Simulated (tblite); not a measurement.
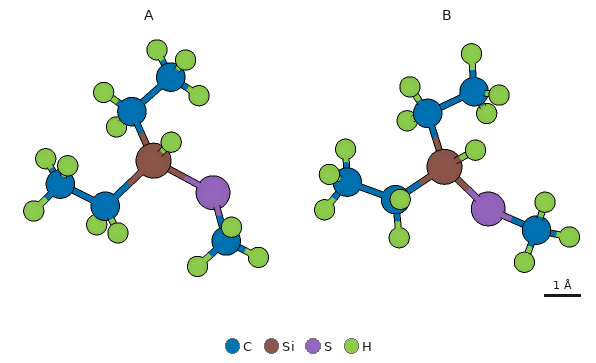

Two geometries of C₅H₁₄SSi, drawn at one scale. One is the start of a relaxation, the other its converged end. The picture is a ball-and-stick view, seen at a tilt.

Method: GFN2-xTB geometry optimisation, gas phase (tblite 0.8.0). 

Q: Which one is relaxed?

A: Structure A is the relaxed one. The energy falls by 0.804 eV in 186 geometry steps. An H atom moves most after the best rigid fit: 1.36 Å. Largest moves by element: H 1.36 Å, S 0.84 Å, C 0.60 Å, Si 0.27 Å. Some distances before and after: C–Si 1.829 → 1.906 Å, C–C 1.478 → 1.525 Å, C–H 1.129 → 1.087 Å, C–Si 1.861 → 1.899 Å. Bond angles that change, for instance: Si–C–C 105.2° → 113.2°, S–C–H 114.3° → 106.7°, H–C–H 114.1° → 108.5°. Among other motions, groups turn about C–C by about 65°, C–Si by about 55°, S–Si by about 40°.

Timing: the GFN2-xTB geometry optimisation behind this (21 atoms in its input) took 1.3 s on one thread of Arm Neoverse V2, with a peak memory of 0.18 GiB. The host was shared, so the time is rough.
